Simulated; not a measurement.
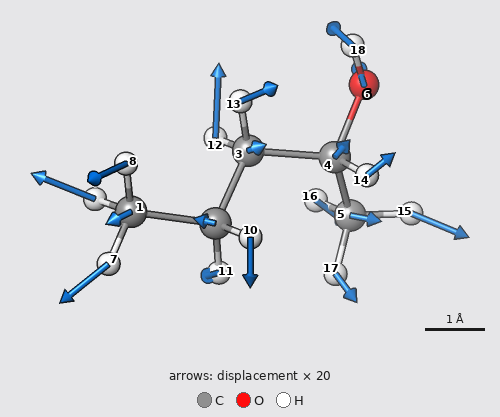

This is a relaxation of C5H12O (coarse preliminary run). The starting structure is drawn; blue arrows show the displacements, 20 times their true length. The two geometries are superimposed by the best rigid fit.

A ball-and-stick model, seen at a tilt.

The start comes from a force field.

Method: RKS PBE-D4/def2-SVP. (force threshold 0.03 eV/Å; at most 200 steps)

> What did the optimiser do to the structure, and how much energy did it gain?

The atom that moves furthest after the best rigid fit is an H atom (0.066 Å). Largest moves by element: H 0.066 Å, O 0.057 Å, C 0.030 Å. Some distances before and after: C–H 1.087 → 1.109 Å, H–O 0.963 → 0.975 Å, C–O 1.416 → 1.424 Å, C–C 1.524 → 1.531 Å. The energy falls by 2.47 kcal/mol in 3 geometry steps. Largest force component: 0.85 eV/Å at the start, 0.029 eV/Å at the end.

Cost: the run behind this (18 atoms in its input) needed 12 s of wall time on 2 threads of AMD EPYC 7R13. The host was shared, so the time is rough. The program was a development build.
